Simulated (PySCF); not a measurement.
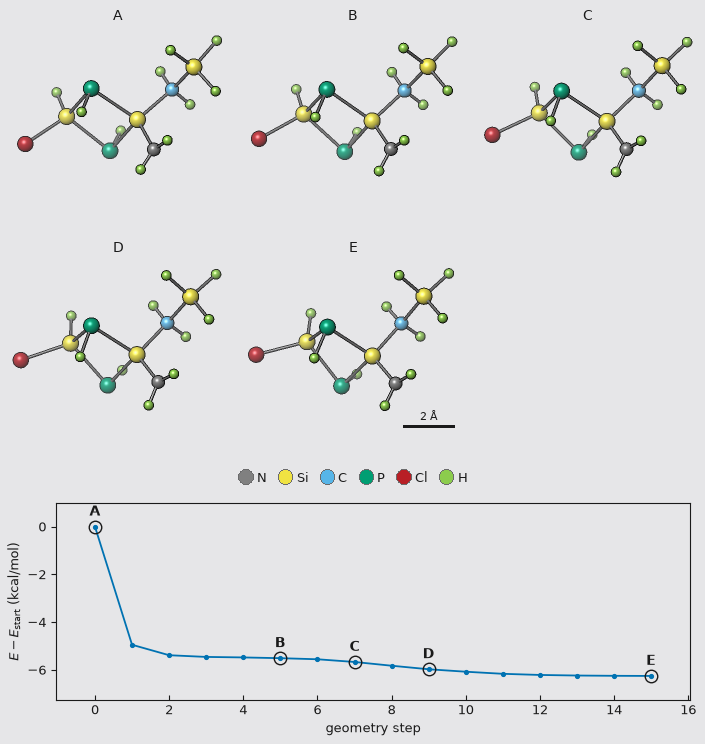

Frames of a relaxation of CH10ClNP2Si3, marked on the history of the run. A ball-and-stick model, seen from a free direction.

The start comes from GFN2-xTB. Its atoms were then displaced at random by about 0.01 Å.

Theory: PBE0-D3(BJ)/def2-SVP geometry optimisation, gas phase in PySCF. 

**Describe the path.**

The Cl atom moves most after the best rigid fit: 0.96 Å. By element the largest moves are Cl 0.96 Å, H 0.89 Å, P 0.45 Å, Si 0.35 Å, N 0.28 Å, C 0.24 Å. Near-neighbour distances that change, for instance: H–P 1.364 → 1.435 Å, Cl–Si 2.030 → 2.073 Å, H–Si 1.450 → 1.493 Å, H–N 0.976 → 1.014 Å. Among the angles between lasting bonds that change: N–Si–P 104.7° → 109.5°, Si–P–H 93.7° → 89.2°, Si–P–H 95.0° → 99.1°. Among other motions, torsion angles change about P–Si by about 20°, P–Si by about 20°. Over 15 geometry steps the energy falls by 6.25 kcal/mol. The run took 10 min on 1 thread of Arm Neoverse N1, on a shared host. From step 0 to 5: Cl and H atoms move most (0.22 Å), energy −5.51 kcal/mol. From step 5 to 7: the Cl atom moves most (0.20 Å), energy −0.16 kcal/mol. From step 7 to 9: the Cl atom moves most (0.33 Å), energy −0.31 kcal/mol. From step 9 to 15: the Cl atom moves most (0.23 Å), energy −0.28 kcal/mol.
